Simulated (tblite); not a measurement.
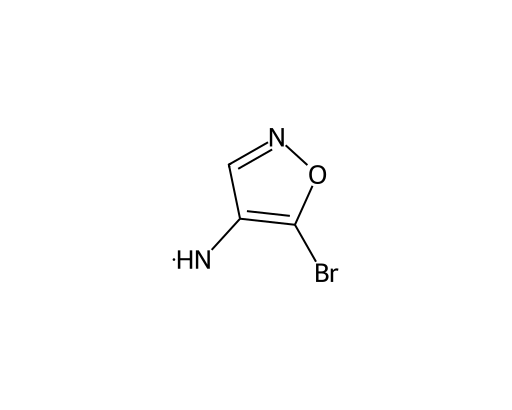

Simulated data, not a measurement (program: tblite).

Skeletal drawing of a molecule. State: neutral, doublet.

Q: Give its SMILES.

A: [NH]c1cnoc1Br

Q: What is the molecular formula?

A: C3H2BrN2O.

Q: An optimisation with GFN2-xTB gave a structure of which point group?

A: Cs.

Cost: the GFN2-xTB harmonic vibrations run behind this (9 atoms in its input) needed 0.23 s on one thread of Arm Neoverse V1, with a peak memory of 0.16 GiB. The host was shared with other jobs, which can slow a run.
